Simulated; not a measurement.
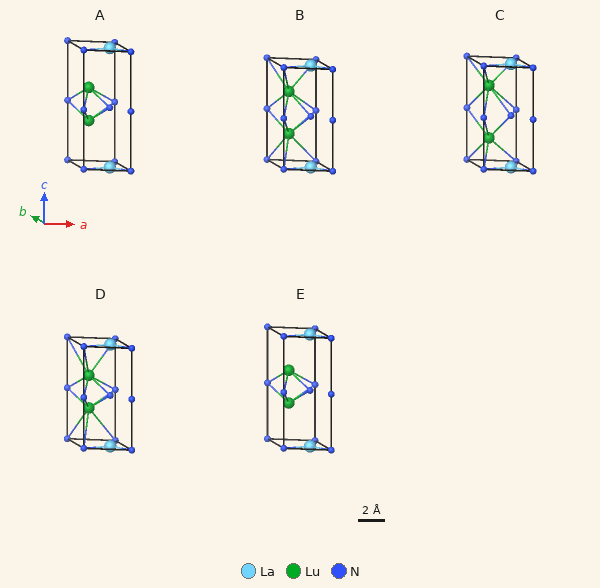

5 geometries from one relaxation of a crystal of LaLu2N3 (a generated structure, set up in P-6m2) (coarse preliminary run), in shuffled order. A ball-and-stick model of the cell of the calculation, seen slightly off an axis.

Computed with DFT PBE, scalar-relativistic, plane waves, PAW. Set-up: plane-wave cutoff 420 eV; k-point mesh 6 × 6 × 2; occupations gaussian; smearing width 0.1 eV; no spin polarisation; cell and atoms relaxed; force threshold 0.04 eV/Å; at most 70 steps.

Order the frames from highest to lowest energy.

Answer. C, B, D, E, A. They are steps 0, 2, 4, 6, 13, at +1101 meV per atom, +474 meV per atom, +71.4 meV per atom, +11.1 meV per atom relative to the last. The largest moves relative to the cell, 1.11 Å, are those of Lu atoms. N and La stay in place. Cell: a = b 3.995 → 3.815 Å (−4.5 %), c 8.414 → 9.712 Å (+15.4 %). Volume +5.2 %. Some distances before and after: Lu–Lu 4.270 → 2.700 Å, Lu–N 3.101 → 4.140 Å, La–Lu 3.101 → 4.140 Å, Lu–N 3.143 → 2.584 Å. Near contacts open, among them: Lu–N (3.10 → 4.14 Å). Among the angles between lasting bonds that change: N–Lu–N 94.4° → 117.0°, Lu–N–Lu 85.6° → 63.0°, Lu–N–Lu 78.9° → 95.2°. The space group stays P-6m2 (No. 187). After 11 accepted moves (13 points after the start) the energy has fallen by 1101 meV per atom. The largest force component goes from 4.4 to 0.036 eV/Å. Pressure: −3.55 GPa at the start and 0.00 GPa at the end. The SCF was repeated twice at an unchanged geometry on a basis and grid sized afresh for the cell, which shifted the energy by 6.1 meV per atom at most.

Limits of the set-up: the k-point mesh may be coarse for a cell with partly filled bands.

Run time: the PBE cell relaxation behind this (6 atoms in its input) took 2.4 min of wall time on one thread of Arm Neoverse V2, with a peak memory of 0.4 GiB. Launch command: `dft run input.yaml --threads 1 --pin off --max-ram 2560MiB --backend cpu --events-out ev --progress --plain --runs-dir out`. The host was shared, and the program was a development build.
